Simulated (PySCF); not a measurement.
# PH₃: NMR shieldings

Aim: compute the NMR shieldings of PH₃ (`P`).

Computed with PySCF 2.14.0 and routines of our own; the level stands in each step. Atoms count from 0.

### Step 1. The system as given

4 atoms, charge 0, multiplicity 1; geometry from: GFN2-xTB.

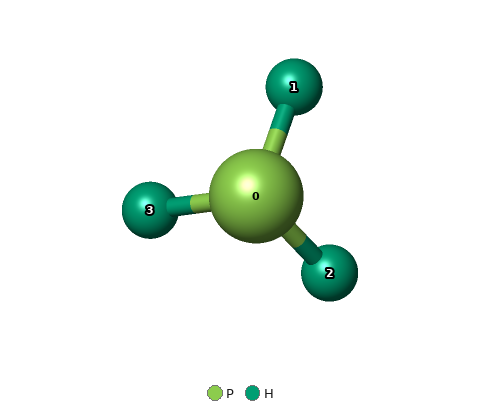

The starting geometry (phosphorus green, hydrogen teal).

### Step 2. NMR shieldings: PBE/x2c-SVPall-2c, spin–orbit

The job: settings as JSON, then the geometry in Å.

```
{"job": {"xc": "PBE", "basis": "x2c-SVPall-2c", "rel": "so", "kind": "hnmr"}, "charge": 0, "multiplicity": 1}
P     -0.001477     0.003466     0.570380
H     -0.558658     1.008622    -0.205648
H      1.158342    -0.016325    -0.189555
H     -0.587973    -0.990990    -0.198030
```

Method: PBE/x2c-SVPall-2c GIAO NMR shielding, X2C with spin-orbit coupling, screened-nuclear two-electron part, Gaussian nuclei, gas phase.

On the command line:

```
$ OMP_NUM_THREADS=1 python heavy_run.py task.json out
```

This one command runs all jobs of the session in turn.

The log of the run:

```text
spin-free SCF
coarse grid: 3488 points
cycle   1  E = -343.6153657653  dE = -1.162e-01  |g| = 1.151e-01  |ddm| = 1.545e+00
cycle   2  E = -343.6167401238  dE = -1.374e-03  |g| = 1.146e-01  |ddm| = 5.762e-01
cycle   3  E = -343.6209236473  dE = -4.184e-03  |g| = 1.663e-02  |ddm| = 2.515e-01
cycle   4  E = -343.6209722123  dE = -4.857e-05  |g| = 3.083e-03  |ddm| = 1.718e-02
cycle   5  E = -343.6209757820  dE = -3.570e-06  |g| = 4.324e-04  |ddm| = 4.666e-03
final grid: 28048 points
cycle   6  E = -343.6747196535  dE = -6.231e-06  |g| = 3.072e-03  |ddm| = 1.740e-02
cycle   7  E = -343.6747197300  dE = -7.643e-08  |g| = 2.299e-03  |ddm| = 6.725e-03
cycle   8  E = -343.6747205992  dE = -8.693e-07  |g| = 3.431e-04  |ddm| = 3.875e-03
cycle   9  E = -343.6747206429  dE = -4.370e-08  |g| = 2.769e-05  |ddm| = 6.287e-04
cycle  10  E = -343.6747206432  dE = -2.725e-10  |g| = 1.403e-06  |ddm| = 3.423e-05
converged SCF energy = -343.6747206432
two-component SCF
cycle   1  E = -343.6745327887  dE = -3.437e+02  |FDS-SDF| = 6.549e-02
cycle   2  E = -343.6747645443  dE = -2.318e-04  |FDS-SDF| = 4.273e-05
cycle   3  E = -343.6747645444  dE = -5.480e-11  |FDS-SDF| = 1.934e-05
converged, E = -343.6747645444

Field gradients (au) and densities at the nuclei (bohr^-3)
atom        Vxx        Vyy        Vzz        centre      nuclear mean
  0 P      0.5872     0.5876    -1.1748       2050.025       2050.006
  1 H     -0.1018    -0.1162     0.2180          0.354          0.354
  2 H     -0.1018    -0.1162     0.2180          0.354          0.354
  3 H     -0.1018    -0.1161     0.2179          0.354          0.354

Core orbital energies (eV)
atom   shell        mean    spread
  0 P  1s        -2079.655   0.000
  0 P  2s         -171.865   0.000
  0 P  3s          -16.140   0.000
  0 P  2p1/2      -123.020   0.000
  0 P  2p3/2      -122.143   0.090

Shielding tensors (ppm)
atom      isotropic    diamagn.    paramagn.     s11        s22        s33       span
  0 P       578.55      953.43     -374.88     531.34     602.14     602.19      70.85
  1 H        30.66       30.05        0.61      26.27      27.66      38.05      11.77
  2 H        30.66       30.05        0.61      26.27      27.66      38.05      11.77
  3 H        30.66       30.05        0.61      26.27      27.66      38.04      11.77
```

Run time: 1.5 s. Hardware: 1 thread of Arm Neoverse V1, shared host; peak memory 0.27 GiB.

In short:

```
                       quantity      value
energy from spin-orbit coupling  0.0000 Eh
```

### Step 3. NMR shieldings: PBE/x2c-SVPall-2c, spin-free

The job: settings as JSON, then the geometry in Å.

```
{"job": {"xc": "PBE", "basis": "x2c-SVPall-2c", "rel": "sf", "kind": "hnmr"}, "charge": 0, "multiplicity": 1}
P     -0.001477     0.003466     0.570380
H     -0.558658     1.008622    -0.205648
H      1.158342    -0.016325    -0.189555
H     -0.587973    -0.990990    -0.198030
```

Method: PBE/x2c-SVPall-2c GIAO NMR shielding, spin-free X2C, Gaussian nuclei, gas phase.

The log of the run:

```text
spin-free SCF
coarse grid: 3488 points
cycle   1  E = -343.6153657653  dE = -1.162e-01  |g| = 1.151e-01  |ddm| = 1.545e+00
cycle   2  E = -343.6167401238  dE = -1.374e-03  |g| = 1.146e-01  |ddm| = 5.762e-01
cycle   3  E = -343.6209236473  dE = -4.184e-03  |g| = 1.663e-02  |ddm| = 2.515e-01
cycle   4  E = -343.6209722123  dE = -4.857e-05  |g| = 3.083e-03  |ddm| = 1.718e-02
cycle   5  E = -343.6209757820  dE = -3.570e-06  |g| = 4.324e-04  |ddm| = 4.666e-03
final grid: 28048 points
cycle   6  E = -343.6747196535  dE = -6.231e-06  |g| = 3.072e-03  |ddm| = 1.740e-02
cycle   7  E = -343.6747197300  dE = -7.643e-08  |g| = 2.299e-03  |ddm| = 6.725e-03
cycle   8  E = -343.6747205992  dE = -8.693e-07  |g| = 3.431e-04  |ddm| = 3.875e-03
cycle   9  E = -343.6747206429  dE = -4.370e-08  |g| = 2.769e-05  |ddm| = 6.287e-04
cycle  10  E = -343.6747206432  dE = -2.725e-10  |g| = 1.403e-06  |ddm| = 3.423e-05
converged SCF energy = -343.6747206432
check of the scalar solution
cycle   1  E = -343.6747206432  dE = -3.437e+02  |FDS-SDF| = 1.403e-06
cycle   2  E = -343.6747206432  dE = -5.684e-14  |FDS-SDF| = 1.217e-06
converged, E = -343.6747206432

Field gradients (au) and densities at the nuclei (bohr^-3)
atom        Vxx        Vyy        Vzz        centre      nuclear mean
  0 P      0.5872     0.5876    -1.1748       2050.027       2050.008
  1 H     -0.1018    -0.1162     0.2180          0.354          0.354
  2 H     -0.1018    -0.1162     0.2180          0.354          0.354
  3 H     -0.1018    -0.1161     0.2179          0.354          0.354

Core orbital energies (eV)
atom   shell        mean    spread
  0 P  1s        -2079.654   0.000
  0 P  2s         -171.865   0.000
  0 P  3s          -16.140   0.000
  0 P  2p         -122.435   0.129

Shielding tensors (ppm)
atom      isotropic    diamagn.    paramagn.     s11        s22        s33       span
  0 P       589.93      966.19     -376.26     541.04     614.36     614.41      73.37
  1 H        30.46       30.06        0.40      26.11      27.20      38.06      11.95
  2 H        30.46       30.06        0.40      26.11      27.20      38.06      11.95
  3 H        30.46       30.06        0.40      26.11      27.20      38.06      11.95
```

Run time: 0.77 s. Hardware: 1 thread of Arm Neoverse V1, shared host; peak memory 0.27 GiB.

### Step 4. NMR shieldings: PBE/x2c-SVPall-2c in water, spin–orbit

The job: settings as JSON, then the geometry in Å.

```
{"job": {"xc": "PBE", "basis": "x2c-SVPall-2c", "rel": "so", "solvent": "water", "kind": "hnmr"}, "charge": 0, "multiplicity": 1}
P     -0.001477     0.003466     0.570380
H     -0.558658     1.008622    -0.205648
H      1.158342    -0.016325    -0.189555
H     -0.587973    -0.990990    -0.198030
```

Method: PBE/x2c-SVPall-2c GIAO NMR shielding, X2C with spin-orbit coupling, screened-nuclear two-electron part, Gaussian nuclei, IEF-PCM water.

The log of the run:

```text
spin-free SCF
coarse grid: 3488 points
cycle   1  E = -343.6176325032  dE = -1.182e-01  |g| = 1.123e-01  |ddm| = 1.545e+00
cycle   2  E = -343.6195991859  dE = -1.967e-03  |g| = 1.020e-01  |ddm| = 5.189e-01
cycle   3  E = -343.6228396552  dE = -3.240e-03  |g| = 1.481e-02  |ddm| = 2.166e-01
cycle   4  E = -343.6228716967  dE = -3.204e-05  |g| = 1.802e-03  |ddm| = 1.356e-02
cycle   5  E = -343.6228728012  dE = -1.105e-06  |g| = 2.937e-04  |ddm| = 3.122e-03
final grid: 28048 points
cycle   6  E = -343.6765992460  dE = -6.038e-06  |g| = 3.151e-03  |ddm| = 1.721e-02
cycle   7  E = -343.6765993065  dE = -6.057e-08  |g| = 2.460e-03  |ddm| = 7.097e-03
cycle   8  E = -343.6766003632  dE = -1.057e-06  |g| = 2.493e-04  |ddm| = 3.995e-03
cycle   9  E = -343.6766003852  dE = -2.197e-08  |g| = 9.539e-06  |ddm| = 4.962e-04
cycle  10  E = -343.6766003852  dE = -3.280e-11  |g| = 2.311e-06  |ddm| = 1.340e-05
converged SCF energy = -343.6766003852
two-component SCF
cycle   1  E = -343.6764124777  dE = -3.437e+02  |FDS-SDF| = 6.550e-02
cycle   2  E = -343.6766441945  dE = -2.317e-04  |FDS-SDF| = 4.223e-05
cycle   3  E = -343.6766441946  dE = -6.065e-11  |FDS-SDF| = 1.792e-05
converged, E = -343.6766441946

Field gradients (au) and densities at the nuclei (bohr^-3)
atom        Vxx        Vyy        Vzz        centre      nuclear mean
  0 P      0.5696     0.5701    -1.1397       2049.927       2049.908
  1 H     -0.1014    -0.1156     0.2170          0.352          0.352
  2 H     -0.1014    -0.1155     0.2169          0.352          0.352
  3 H     -0.1013    -0.1155     0.2168          0.352          0.352

Core orbital energies (eV)
atom   shell        mean    spread
  0 P  1s        -2079.497   0.000
  0 P  2s         -171.711   0.000
  0 P  3s          -15.943   0.000
  0 P  2p1/2      -122.865   0.000
  0 P  2p3/2      -121.989   0.087

Shielding tensors (ppm)
atom      isotropic    diamagn.    paramagn.     s11        s22        s33       span
  0 P       581.10      953.88     -372.79     531.18     606.03     606.07      74.89
  1 H        30.47       30.01        0.45      26.03      27.33      38.04      12.01
  2 H        30.47       30.01        0.46      26.03      27.33      38.04      12.01
  3 H        30.47       30.01        0.45      26.03      27.33      38.04      12.01
```

It took 1.5 s on 1 thread of Arm Neoverse V1, shared host; peak memory 0.28 GiB.

In short:

```
                       quantity      value
energy from spin-orbit coupling  0.0000 Eh
```

### Step 5. NMR shieldings: PBE/x2c-SVPall-2c in water, spin-free

The job: settings as JSON, then the geometry in Å.

```
{"job": {"xc": "PBE", "basis": "x2c-SVPall-2c", "rel": "sf", "solvent": "water", "kind": "hnmr"}, "charge": 0, "multiplicity": 1}
P     -0.001477     0.003466     0.570380
H     -0.558658     1.008622    -0.205648
H      1.158342    -0.016325    -0.189555
H     -0.587973    -0.990990    -0.198030
```

With the program's defaults for keys left out, this is: PBE/x2c-SVPall-2c GIAO NMR shielding, spin-free X2C, Gaussian nuclei, IEF-PCM water.

The log of the run:

```text
spin-free SCF
coarse grid: 3488 points
cycle   1  E = -343.6176325032  dE = -1.182e-01  |g| = 1.123e-01  |ddm| = 1.545e+00
cycle   2  E = -343.6195991859  dE = -1.967e-03  |g| = 1.020e-01  |ddm| = 5.189e-01
cycle   3  E = -343.6228396552  dE = -3.240e-03  |g| = 1.481e-02  |ddm| = 2.166e-01
cycle   4  E = -343.6228716967  dE = -3.204e-05  |g| = 1.802e-03  |ddm| = 1.356e-02
cycle   5  E = -343.6228728012  dE = -1.105e-06  |g| = 2.937e-04  |ddm| = 3.122e-03
final grid: 28048 points
cycle   6  E = -343.6765992460  dE = -6.038e-06  |g| = 3.151e-03  |ddm| = 1.721e-02
cycle   7  E = -343.6765993065  dE = -6.057e-08  |g| = 2.460e-03  |ddm| = 7.097e-03
cycle   8  E = -343.6766003632  dE = -1.057e-06  |g| = 2.493e-04  |ddm| = 3.995e-03
cycle   9  E = -343.6766003852  dE = -2.197e-08  |g| = 9.539e-06  |ddm| = 4.962e-04
cycle  10  E = -343.6766003852  dE = -3.280e-11  |g| = 2.311e-06  |ddm| = 1.340e-05
converged SCF energy = -343.6766003852
check of the scalar solution
cycle   1  E = -343.6766003852  dE = -3.437e+02  |FDS-SDF| = 2.311e-06
cycle   2  E = -343.6766003852  dE = -1.137e-12  |FDS-SDF| = 1.673e-06
converged, E = -343.6766003852

Field gradients (au) and densities at the nuclei (bohr^-3)
atom        Vxx        Vyy        Vzz        centre      nuclear mean
  0 P      0.5696     0.5701    -1.1397       2049.929       2049.909
  1 H     -0.1014    -0.1156     0.2170          0.352          0.352
  2 H     -0.1014    -0.1155     0.2169          0.352          0.352
  3 H     -0.1013    -0.1155     0.2168          0.352          0.352

Core orbital energies (eV)
atom   shell        mean    spread
  0 P  1s        -2079.496   0.000
  0 P  2s         -171.711   0.000
  0 P  3s          -15.943   0.000
  0 P  2p         -122.281   0.125

Shielding tensors (ppm)
atom      isotropic    diamagn.    paramagn.     s11        s22        s33       span
  0 P       592.49      966.64     -374.14     541.01     618.22     618.26      77.25
  1 H        30.27       30.03        0.24      25.87      26.88      38.06      12.19
  2 H        30.27       30.03        0.24      25.86      26.88      38.06      12.19
  3 H        30.26       30.03        0.24      25.86      26.88      38.05      12.19
```

Wall time 0.82 s (1 thread of Arm Neoverse V1, shared host); peak memory 0.28 GiB.

### Step 6. NMR shieldings: PBE/x2c-SVPall-2c in dichloromethane, spin–orbit

The job: settings as JSON, then the geometry in Å.

```
{"job": {"xc": "PBE", "basis": "x2c-SVPall-2c", "rel": "so", "solvent": "dichloromethane", "kind": "hnmr"}, "charge": 0, "multiplicity": 1}
P     -0.001477     0.003466     0.570380
H     -0.558658     1.008622    -0.205648
H      1.158342    -0.016325    -0.189555
H     -0.587973    -0.990990    -0.198030
```

Method: PBE/x2c-SVPall-2c GIAO NMR shielding, X2C with spin-orbit coupling, screened-nuclear two-electron part, Gaussian nuclei, IEF-PCM dichloromethane.

The log of the run:

```text
spin-free SCF
coarse grid: 3488 points
cycle   1  E = -343.6173067156  dE = -1.179e-01  |g| = 1.124e-01  |ddm| = 1.545e+00
cycle   2  E = -343.6191951363  dE = -1.888e-03  |g| = 1.034e-01  |ddm| = 5.255e-01
cycle   3  E = -343.6225293197  dE = -3.334e-03  |g| = 1.489e-02  |ddm| = 2.206e-01
cycle   4  E = -343.6225622790  dE = -3.296e-05  |g| = 1.923e-03  |ddm| = 1.373e-02
cycle   5  E = -343.6225635629  dE = -1.284e-06  |g| = 3.029e-04  |ddm| = 3.276e-03
final grid: 28048 points
cycle   6  E = -343.6762928947  dE = -6.072e-06  |g| = 3.146e-03  |ddm| = 1.727e-02
cycle   7  E = -343.6762929446  dE = -4.987e-08  |g| = 2.451e-03  |ddm| = 7.089e-03
cycle   8  E = -343.6762939938  dE = -1.049e-06  |g| = 2.616e-04  |ddm| = 4.005e-03
cycle   9  E = -343.6762940182  dE = -2.439e-08  |g| = 1.120e-05  |ddm| = 5.131e-04
cycle  10  E = -343.6762940183  dE = -4.576e-11  |g| = 1.878e-06  |ddm| = 1.442e-05
converged SCF energy = -343.6762940183
two-component SCF
cycle   1  E = -343.6761061196  dE = -3.437e+02  |FDS-SDF| = 6.550e-02
cycle   2  E = -343.6763378429  dE = -2.317e-04  |FDS-SDF| = 4.229e-05
cycle   3  E = -343.6763378430  dE = -6.014e-11  |FDS-SDF| = 1.807e-05
converged, E = -343.6763378430

Field gradients (au) and densities at the nuclei (bohr^-3)
atom        Vxx        Vyy        Vzz        centre      nuclear mean
  0 P      0.5727     0.5731    -1.1458       2049.943       2049.924
  1 H     -0.1015    -0.1157     0.2171          0.352          0.352
  2 H     -0.1015    -0.1157     0.2171          0.352          0.352
  3 H     -0.1014    -0.1156     0.2170          0.352          0.352

Core orbital energies (eV)
atom   shell        mean    spread
  0 P  1s        -2079.512   0.000
  0 P  2s         -171.726   0.000
  0 P  3s          -15.965   0.000
  0 P  2p1/2      -122.880   0.000
  0 P  2p3/2      -122.004   0.088

Shielding tensors (ppm)
atom      isotropic    diamagn.    paramagn.     s11        s22        s33       span
  0 P       580.68      953.81     -373.13     531.20     605.40     605.43      74.23
  1 H        30.50       30.02        0.48      26.07      27.39      38.04      11.97
  2 H        30.50       30.02        0.48      26.07      27.39      38.04      11.97
  3 H        30.50       30.02        0.48      26.07      27.39      38.04      11.97
```

It took 1.5 s on 1 thread of Arm Neoverse V1, shared host; peak memory 0.28 GiB.

Key values:

```
                       quantity      value
energy from spin-orbit coupling  0.0000 Eh
```

### Step 7. NMR shieldings: PBE/x2c-SVPall-2c in dichloromethane, spin-free

The job: settings as JSON, then the geometry in Å.

```
{"job": {"xc": "PBE", "basis": "x2c-SVPall-2c", "rel": "sf", "solvent": "dichloromethane", "kind": "hnmr"}, "charge": 0, "multiplicity": 1}
P     -0.001477     0.003466     0.570380
H     -0.558658     1.008622    -0.205648
H      1.158342    -0.016325    -0.189555
H     -0.587973    -0.990990    -0.198030
```

Level: PBE/x2c-SVPall-2c GIAO NMR shielding, spin-free X2C, Gaussian nuclei, IEF-PCM dichloromethane.

The log of the run:

```text
spin-free SCF
coarse grid: 3488 points
cycle   1  E = -343.6173067156  dE = -1.179e-01  |g| = 1.124e-01  |ddm| = 1.545e+00
cycle   2  E = -343.6191951363  dE = -1.888e-03  |g| = 1.034e-01  |ddm| = 5.255e-01
cycle   3  E = -343.6225293197  dE = -3.334e-03  |g| = 1.489e-02  |ddm| = 2.206e-01
cycle   4  E = -343.6225622790  dE = -3.296e-05  |g| = 1.923e-03  |ddm| = 1.373e-02
cycle   5  E = -343.6225635629  dE = -1.284e-06  |g| = 3.029e-04  |ddm| = 3.276e-03
final grid: 28048 points
cycle   6  E = -343.6762928947  dE = -6.072e-06  |g| = 3.146e-03  |ddm| = 1.727e-02
cycle   7  E = -343.6762929446  dE = -4.987e-08  |g| = 2.451e-03  |ddm| = 7.089e-03
cycle   8  E = -343.6762939938  dE = -1.049e-06  |g| = 2.616e-04  |ddm| = 4.005e-03
cycle   9  E = -343.6762940182  dE = -2.439e-08  |g| = 1.120e-05  |ddm| = 5.131e-04
cycle  10  E = -343.6762940183  dE = -4.576e-11  |g| = 1.878e-06  |ddm| = 1.442e-05
converged SCF energy = -343.6762940183
check of the scalar solution
cycle   1  E = -343.6762940183  dE = -3.437e+02  |FDS-SDF| = 1.878e-06
cycle   2  E = -343.6762940183  dE = -1.137e-13  |FDS-SDF| = 1.399e-06
converged, E = -343.6762940183

Field gradients (au) and densities at the nuclei (bohr^-3)
atom        Vxx        Vyy        Vzz        centre      nuclear mean
  0 P      0.5727     0.5731    -1.1458       2049.945       2049.926
  1 H     -0.1015    -0.1157     0.2171          0.352          0.352
  2 H     -0.1015    -0.1157     0.2171          0.352          0.352
  3 H     -0.1014    -0.1156     0.2170          0.352          0.352

Core orbital energies (eV)
atom   shell        mean    spread
  0 P  1s        -2079.512   0.000
  0 P  2s         -171.726   0.000
  0 P  3s          -15.965   0.000
  0 P  2p         -122.296   0.126

Shielding tensors (ppm)
atom      isotropic    diamagn.    paramagn.     s11        s22        s33       span
  0 P       592.07      966.56     -374.49     541.01     617.59     617.63      76.62
  1 H        30.30       30.03        0.27      25.91      26.94      38.06      12.15
  2 H        30.30       30.03        0.27      25.91      26.93      38.06      12.15
  3 H        30.30       30.03        0.27      25.91      26.93      38.05      12.15
```

Wall time 0.83 s (1 thread of Arm Neoverse V1, shared host); peak memory 0.28 GiB.

### Step 8. Shieldings side by side

```
                                                     run     P0    H2    H1    H3    time
                   step 2, PBE/x2c-SVPall-2c, spin–orbit  578.6  30.7  30.7  30.7   1.5 s
                    step 3, PBE/x2c-SVPall-2c, spin-free  589.9  30.5  30.5  30.5  0.77 s
          step 4, PBE/x2c-SVPall-2c in water, spin–orbit  581.1  30.5  30.5  30.5   1.5 s
           step 5, PBE/x2c-SVPall-2c in water, spin-free  592.5  30.3  30.3  30.3  0.82 s
step 6, PBE/x2c-SVPall-2c in dichloromethane, spin–orbit  580.7  30.5  30.5  30.5   1.5 s
 step 7, PBE/x2c-SVPall-2c in dichloromethane, spin-free  592.1  30.3  30.3  30.3  0.83 s
```

### Step 9. Results

| quantity | value |
| --- | --- |
| energy from spin-orbit coupling (step 2, PBE/x2c-SVPall-2c, spin–orbit) | 0.0000 Eh |
| shieldings (step 2, PBE/x2c-SVPall-2c, spin–orbit) | P0 578.6, H1 30.7, H2 30.7, H3 30.7 ppm |
| shieldings (step 3, PBE/x2c-SVPall-2c, spin-free) | P0 589.9, H1 30.5, H2 30.5, H3 30.5 ppm |
| energy from spin-orbit coupling (step 4, PBE/x2c-SVPall-2c in water, spin–orbit) | 0.0000 Eh |
| shieldings (step 4, PBE/x2c-SVPall-2c in water, spin–orbit) | P0 581.1, H1 30.5, H2 30.5, H3 30.5 ppm |
| shieldings (step 5, PBE/x2c-SVPall-2c in water, spin-free) | P0 592.5, H1 30.3, H2 30.3, H3 30.3 ppm |
| energy from spin-orbit coupling (step 6, PBE/x2c-SVPall-2c in dichloromethane, spin–orbit) | 0.0000 Eh |
| shieldings (step 6, PBE/x2c-SVPall-2c in dichloromethane, spin–orbit) | P0 580.7, H1 30.5, H2 30.5, H3 30.5 ppm |
| shieldings (step 7, PBE/x2c-SVPall-2c in dichloromethane, spin-free) | P0 592.1, H1 30.3, H2 30.3, H3 30.3 ppm |

In words: In step 2, P0 has the widest tensor, 71 ppm. P0 moves most between the runs, by 14 ppm; the labels say what changes from run to run.
